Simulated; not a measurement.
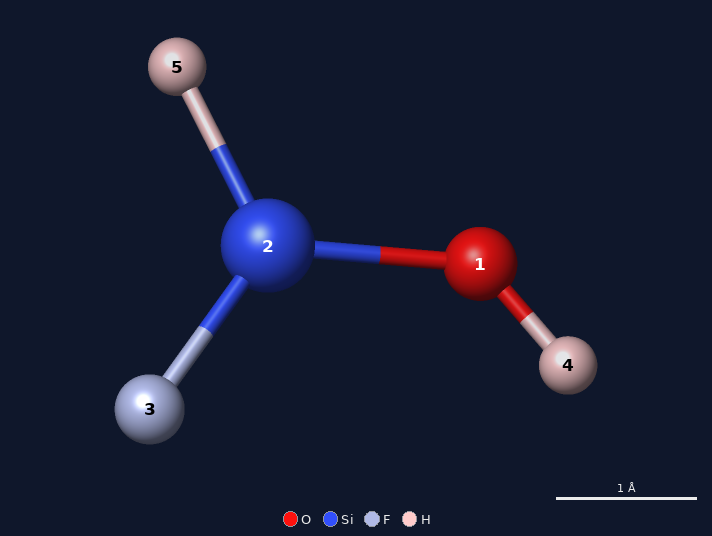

The view is orthographic, and the bar gives the scale. The species has charge +1 and is a spin singlet. The computed structure is the end point of a PBE0-D4/def2-TZVP optimisation. No frequency run is at hand to confirm it as a minimum.

Write Cartesian coordinates in Å in the frame of the picture: x to the right, y up, z towards the viewer, origin at the mean of the atomic positions.

```xyz
5
FH2OSi
O    1.09   0.05  -0.23
Si  -0.44   0.18   0.03
F   -1.28  -1.00   0.55
H    1.72  -0.68  -0.14
H   -1.09   1.46  -0.22
```

Time and hardware: the PBE0-D4/def2-TZVP relaxation behind this (5 atoms in its input) took 8 s (wall time) on 2 threads of Arm Neoverse V2. The host was shared with other jobs. The program was a development build.
